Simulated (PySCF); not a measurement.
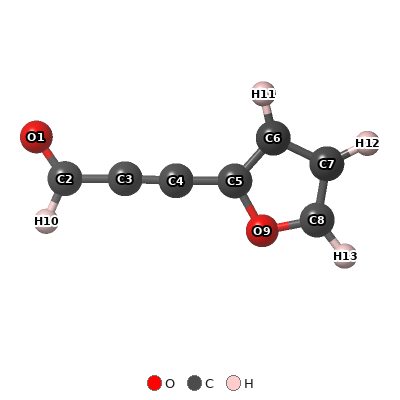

The molecule: C₇H₄O₂, SMILES O=CC#Cc1ccco1.

GIAO shifts, PBE0/pcSseg-1 (IEF-PCM dimethylsulfoxide), PySCF, at a PBE0-D3(BJ)/def2-SVP geometry (no frequency check), against H₂O for ¹⁷O, TMS for ¹³C and TMS for ¹H computed at the same level (¹⁷O: a single water molecule, while the usual scale starts at liquid water and gives values some tens of ppm lower). fully decoupled, line heights follow the number of nuclei, widths are arbitrary (no quadrupolar broadening); values of one conformer, averaged over methyl-type rotors and exact or near symmetry.

**Predict the ¹⁷O spectrum.**

2 signals.


```
δ (ppm)  nuclei  atoms
  665.0       1     O1
  325.3       1     O9
```

**Which ¹³C signals does it give?**

7 signals.


```tsv
δ (ppm)	nuclei	atoms
183.1	1	C2
157.7	1	C8
137.8	1	C6
137.6	1	C5
120.3	1	C7
105.0	1	C3
94.5	1	C4
```

The order of signals that lie close, as those under 2 ppm apart, is within the error of the method.

**Which ¹H signals does it give?**

4 signals.


```tsv
δ (ppm)	nuclei	atoms
9.45	1	H10
7.95	1	H13
7.71	1	H11
7.08	1	H12
```

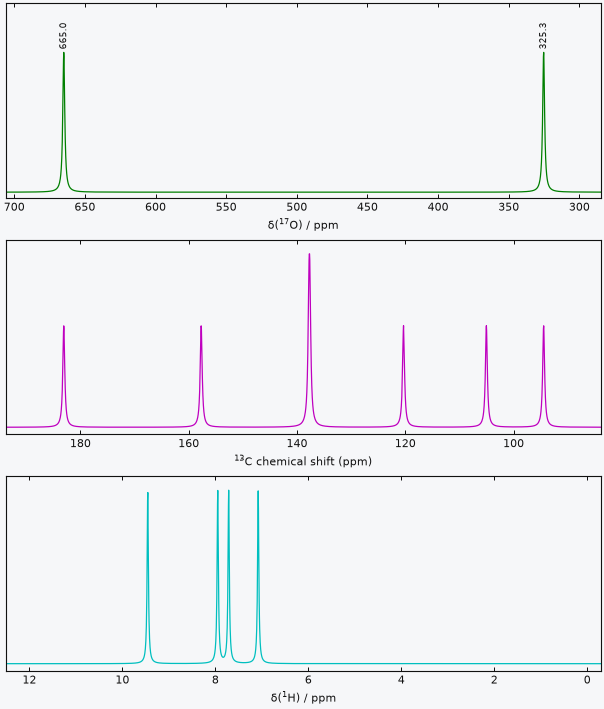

The PBE0/pcSseg-1 NMR shielding run behind this (13 atoms in its input) took 38 s of wall time on one thread (processor not recorded).
